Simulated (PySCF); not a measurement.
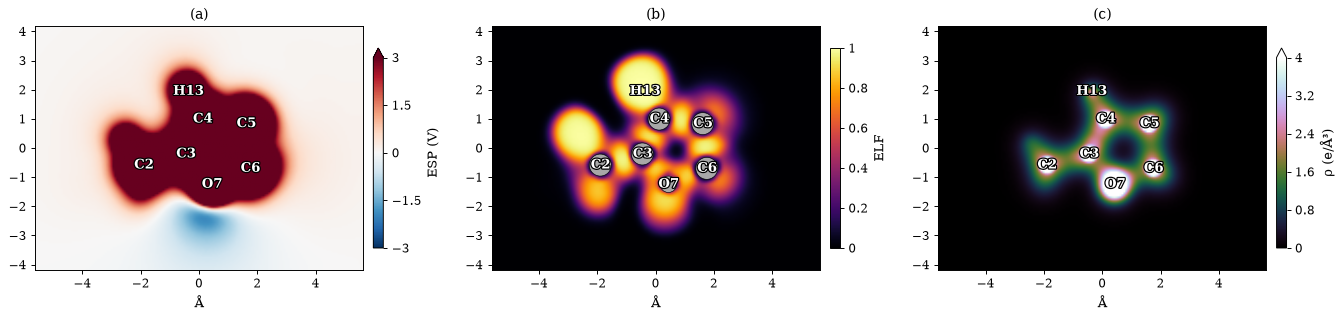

Figure 1: C₆H₁₀O (SMILES CCC1=CCCO1). (a) molecular electrostatic potential; (b) ELF; (c) electron density on the plane of atoms C3, C4 and C5. Grey discs cover the atomic cores in the ELF map.

Geometry: GFN2-xTB.

All numbers below come from PySCF 2.14.0, PBE0/pcSseg-1, SCF density, gas phase, non-relativistic.

```yaml
atoms:
  - { symbol: C, position_ang: [2.4086, 0.5003, 0.1583] }
  - { symbol: C, position_ang: [1.5205, -0.7398, 0.2738] }
  - { symbol: C, position_ang: [0.0860, -0.3868, 0.0641] }
  - { symbol: C, position_ang: [-0.6776, -0.4901, -1.0182] }
  - { symbol: C, position_ang: [-2.0538, 0.0369, -0.7198] }
  - { symbol: C, position_ang: [-1.8978, 0.4585, 0.7541] }
  - { symbol: O, position_ang: [-0.5589, 0.1608, 1.1426] }
  - { symbol: H, position_ang: [2.3241, 0.9347, -0.8353] }
  - { symbol: H, position_ang: [2.1063, 1.2454, 0.8898] }
  - { symbol: H, position_ang: [3.4482, 0.2370, 0.3367] }
  - { symbol: H, position_ang: [1.8187, -1.4829, -0.4668] }
  - { symbol: H, position_ang: [1.6288, -1.1694, 1.2713] }
  - { symbol: H, position_ang: [-0.3900, -0.8847, -1.9715] }
  - { symbol: H, position_ang: [-2.8218, -0.7297, -0.8471] }
  - { symbol: H, position_ang: [-2.3139, 0.8823, -1.3612] }
  - { symbol: H, position_ang: [-2.0623, 1.5304, 0.9007] }
  - { symbol: H, position_ang: [-2.5720, -0.0909, 1.4186] }
```

### What does the map show?

Atoms in the plane: C, O and H.
C–C (1.33 Å): ρ at the midpoint is about 2.3 e/Å³; the ELF peaks at about 0.90 between the atoms (a multiple bond).
C–O (1.37 Å): ρ at the midpoint is about 2.3 e/Å³, with its minimum of 1.9 e/Å³ about 0.5 Å from C; the ELF peaks at about 0.90 between the atoms, as expected for a shared but strongly polarised pair.
C–H (1.07 Å): ρ at the midpoint is about 2 e/Å³; the ELF climbs to about 1 towards the hydrogen, as it does in any bond to H: an ordinary covalent bond to hydrogen.
C–O (1.43 Å): the density is about 2 e/Å³ at the midpoint, with its minimum of 1.7 e/Å³ about 0.5 Å from C; the ELF peaks at about 0.90 between the atoms; a shared but strongly polarised pair.
C–C (1.49 Å): ρ is about 1.8 e/Å³ halfway; the ELF peaks at about 0.95 between the atoms (localised, covalent bonding).
The ELF also peaks beside O7, away from the bonds: lone-pair regions.
Outside the dense part of the molecule the potential is most negative (−1.9 V) near O7.

Timing: the PBE0/pcSseg-1 NMR shielding run behind this (17 atoms in its input) took 27 s of wall time on one thread of Intel Xeon Platinum 8488C, with a peak memory of 0.75 GiB. The host was shared, so the time is rough.
